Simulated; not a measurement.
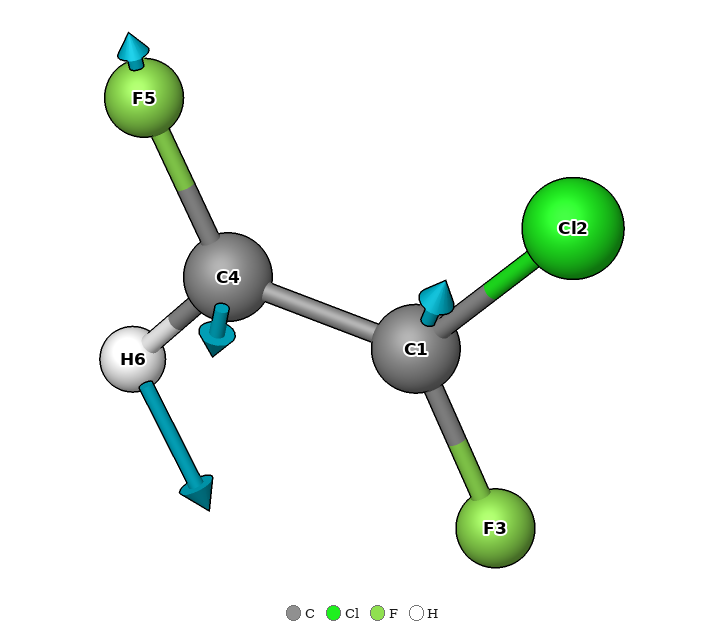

The arrows show one normal mode. Harmonic vibrations computed with RKS PBE0-D4/def2-TZVP at a stationary point of the same level.

Question: Estimate its harmonic wavenumber.

Answer: 1192 cm⁻¹; it is mode 8 of 12 counted from the lowest.

Cost: the PBE0-D4/def2-TZVP vibrational analysis behind this (6 atoms in its input) took 49 s of wall time on 4 threads of virtual AMD Turin. The host was shared, so the time is rough. The program was a development build.
